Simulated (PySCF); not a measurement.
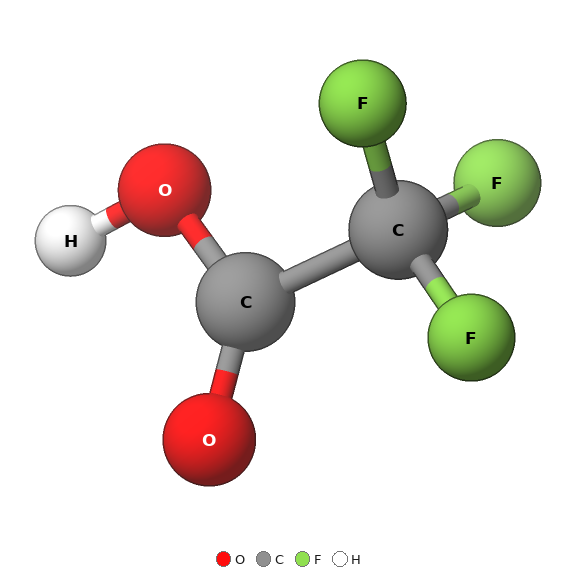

Rendered structure (ball-and-stick style). Every bond is drawn as one stick, whatever its order.

The computed structure is the end point of a PBE0-D3(BJ)/def2-SVP optimisation. No frequency run is at hand to confirm it as a minimum.

Identify the structure.

Formula C2HF3O2. Its SMILES string is `O=C(O)C(F)(F)F`. It has no ring. Among its groups: carboxylic acid, C–F bond. Coordination: 1 C trigonal planar; 1 O bent; 1 C tetrahedral.

Cost: the PBE0-D3(BJ)/def2-SVP geometry optimisation behind this (8 atoms in its input) took 25 s of wall time on one thread (processor not recorded).
